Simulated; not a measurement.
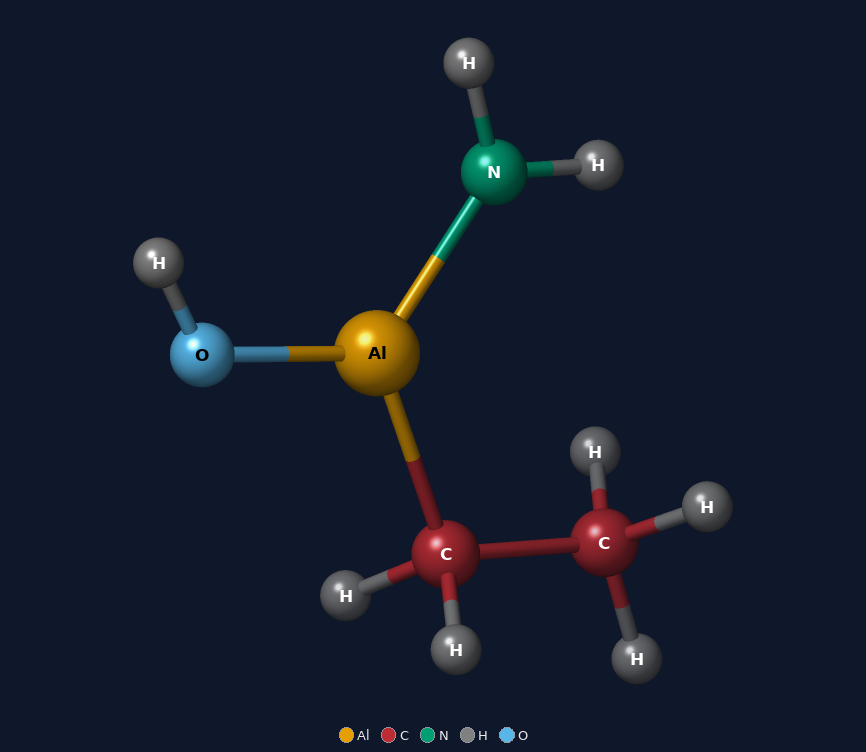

A ball-and-stick model of a molecule.

Computed geometry: PBE0-D4/def2-TZVP optimisation.

Q: Give the formula.

A: C₂H₈AlNO, 13 atoms: 2 carbon, 8 hydrogen, 1 aluminium, 1 nitrogen and 1 oxygen.

Q: Give the symmetry (Schoenflies symbol).

A: Cs.

The PBE0-D4/def2-TZVP run behind this (13 atoms in its input) took 2 min (wall time) on 8 threads of virtual AMD Turin. The host was shared with other jobs. The program was a development build.
